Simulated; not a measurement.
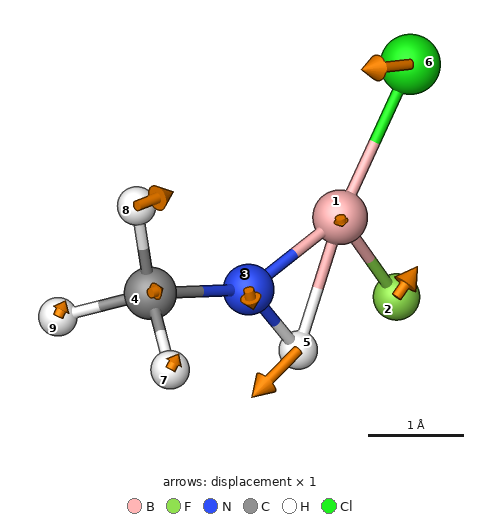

A relaxation of CH₄BClFN (started from a transition state, displaced along its imaginary mode). The starting structure is drawn; orange arrows show the displacements, at their true length. The two geometries are superimposed by the best rigid fit.

The picture is a ball-and-stick view, seen from a free direction.

The calculation used RKS PBE0-D4/def2-TZVP.

The input:
```yaml
crystal:
  periodic: [false, false, false]
  atoms:
    - {symbol: B, position_ang: [-0.862224, 0.624060, -0.843282]}
    - {symbol: F, position_ang: [-0.632204, 0.491484, -2.240618]}
    - {symbol: N, position_ang: [0.133833, -0.091227, -0.227784]}
    - {symbol: C, position_ang: [0.702699, -0.517017, 1.040367]}
    - {symbol: H, position_ang: [0.272229, -0.162706, -1.377875]}
    - {symbol: Cl, position_ang: [-2.287043, 1.622804, -0.512532]}
    - {symbol: H, position_ang: [1.751080, -0.184809, 1.120005]}
    - {symbol: H, position_ang: [0.190665, -0.165873, 1.946732]}
    - {symbol: H, position_ang: [0.730863, -1.616816, 1.094886]}
basis:
  gaussian: {orbitals: def2-TZVP}
hamiltonian: {xc: pbe0, dispersion: d4}
relax: {f_tol: 0.005, max_steps: 200}
```

Command:
```bash
dft run in.yaml --threads 4 --pin off --events-out ev --progress --plain --max-ram 9574MiB
```

What happened in the run?

Answer. The energy falls by 53.6 kcal/mol in 10 geometry steps. The largest force component goes from 3.1 to 0.0016 eV/Å. The largest move after the best rigid fit is that of H5, 0.75 Å. Largest moves by element: H 0.75 Å, Cl 0.72 Å, F 0.41 Å, N 0.27 Å, C 0.19 Å, B 0.13 Å. Some distances before and after: B1–H5 1.480 → 2.045 Å, N3–H5 1.161 → 1.008 Å, B1–F2 1.422 → 1.332 Å, B1–N3 1.372 → 1.387 Å. Bond angles that change, for instance: B1–N3–H5 71.0° → 116.3°, C4–N3–H5 143.1° → 115.1°, N3–B1–Cl6 142.6° → 122.6°. The run took 33 s on 4 threads of Arm Neoverse V1, with other jobs on the host.
